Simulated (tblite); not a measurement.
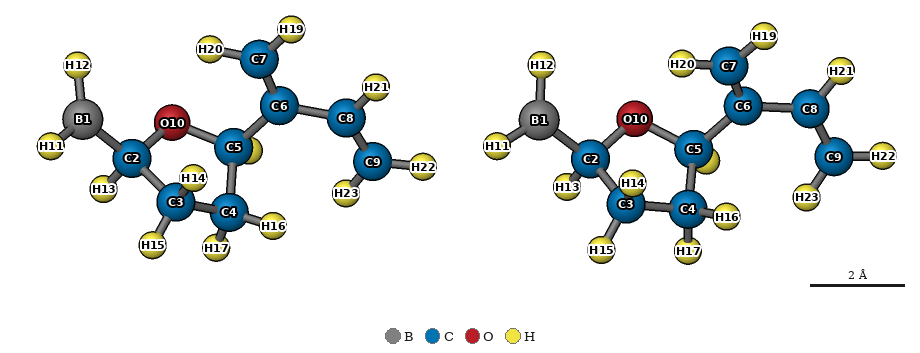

Two geometries of C$_{8}$H$_{13}$BO, drawn at one scale. One is the start of a relaxation, the other its converged end. The picture is a ball-and-stick view, seen at a tilt.

These are results of GFN2-xTB geometry optimisation, gas phase in tblite 0.8.0, not measurements. 

Which of the two is the end point?

Answer. The left one is the relaxed one. An H atom moves most after the best rigid fit: 0.71 Å. By element the largest moves are H 0.71 Å, C 0.37 Å, B 0.20 Å, O 0.17 Å. Among the contacts that change: C–C 1.485 → 1.524 Å, C–C 1.494 → 1.456 Å, C–H 1.124 → 1.088 Å, C–O 1.400 → 1.434 Å. Among the angles between lasting bonds that change: B–C–C 112.2° → 117.2°, B–C–O 110.4° → 115.4°, C–C–H 118.6° → 114.1°. Groups turn about C–O by about 20°. The energy falls by 6.97 kcal/mol in 153 geometry steps.

Time and hardware: the GFN2-xTB geometry optimisation behind this (23 atoms in its input) took 2.2 s of wall time on one thread of Arm Neoverse N1, with a peak memory of 0.18 GiB. The host was shared, so the time is rough.
